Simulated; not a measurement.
# Neighbours in Hf, shell by shell

Hf (space group Im3̄m, No. 229); a = 3.491 Å. The picture shows the structure after relaxing cell and atoms with PBEsol.

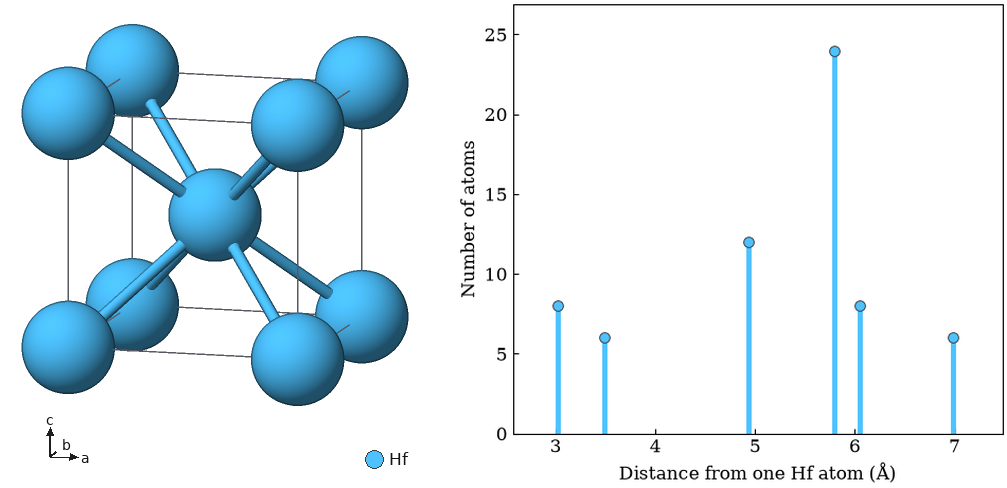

Counting outward from one Hf, the atoms come in shells: 8 Hf at 3.02 Å, 6 Hf at 3.49 Å, 12 Hf at 4.94 Å and 24 Hf at 5.79 Å. Eight nearest neighbours with six more only 15 % farther out mark a body-centred cubic lattice. A pair distribution function has its peaks at these distances, each broadened by the atoms' motion.

| distance (Å) | element | atoms |
| --- | --- | --- |
| 3.023 | Hf | 8 |
| 3.491 | Hf | 6 |
| 4.936 | Hf | 12 |
| 5.788 | Hf | 24 |
| 6.046 | Hf | 8 |
| 6.981 | Hf | 6 |

This arrangement was built for the calculation; it isn't taken from a measured crystal.

The run (cell relaxation, PBEsol, Hf, 1 atom, k-mesh 16×16×16, cutoff 420 eV) took 3.5 s on 8 threads of Arm Neoverse V1, shared host.
